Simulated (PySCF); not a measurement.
System: C3H8F2Si2 (charge +1, doublet).

Input

```
{"job": {"kind": "epr", "basis": "pcH-1"}, "charge": 1, "multiplicity": 2}
C     -2.159694    -0.678118    -0.578529
C     -1.027572    -0.425678     0.071947
Si     0.606048    -1.338014    -0.172141
Si     2.179766     0.915600    -0.556751
C     -0.933706     0.692912     1.074123
F     -0.344295     1.773290     0.477609
F     -0.070645     0.335493     2.058211
H     -3.065787    -0.122503    -0.391531
H     -2.225760    -1.457104    -1.319224
H      1.221349    -1.869637     1.035535
H      0.650600    -2.089199    -1.420144
H      2.324161     1.438928     0.790946
H      1.403617     1.654499    -1.540417
H      3.317461     0.159075    -1.075275
H     -1.879958     1.018447     1.523730
```

Launched as:

```sh
OMP_NUM_THREADS=1 python probes_run.py task.json out
```

Geometry: GFN2-xTB.

Method: UKS B3LYP, pcH-1 on C F H Si, non-relativistic, mean-field spin-orbit, GIAO in PySCF 2.14.0, density-fitted response routines.

### Predict the electron density, electron localisation function and spin density between the atoms.

C–C (1.33 Å): the density is about 2.3 e/Å³ at the midpoint; the ELF peaks at about 0.95 between the atoms; a multiple bond.
C–Si (1.89 Å): the density is about 0.93 e/Å³ at the midpoint; the ELF peaks at about 0.95 between the atoms (a shared electron pair).
C–H (1.08 Å): the density is about 2.1 e/Å³ at the midpoint; the ELF climbs to about 1 towards the hydrogen, as it does in any bond to H; an ordinary covalent bond to hydrogen.
C–C (1.50 Å): the density is about 1.8 e/Å³ at the midpoint; the ELF peaks at about 0.95 between the atoms: a covalent bond.
The unpaired spin (1 electron) lies mostly on Si4 (about 0.4), Si3 (about 0.3) and C1 (about 0.1), in electrons by Hirshfeld's partition.

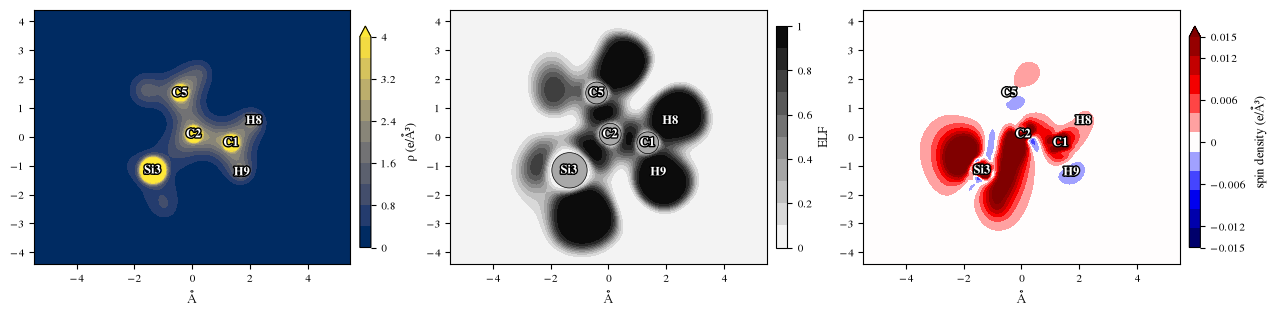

Computed electron density, electron localisation function and spin density on the plane of atoms C2, C1 and H9, in this order. Grey discs cover the atomic cores in the ELF map. 

Timing: the PySCF run behind this (15 atoms in its input) took 75 s of wall time on one thread of Arm Neoverse V2, with a peak memory of 1 GiB. The host was shared with other jobs.
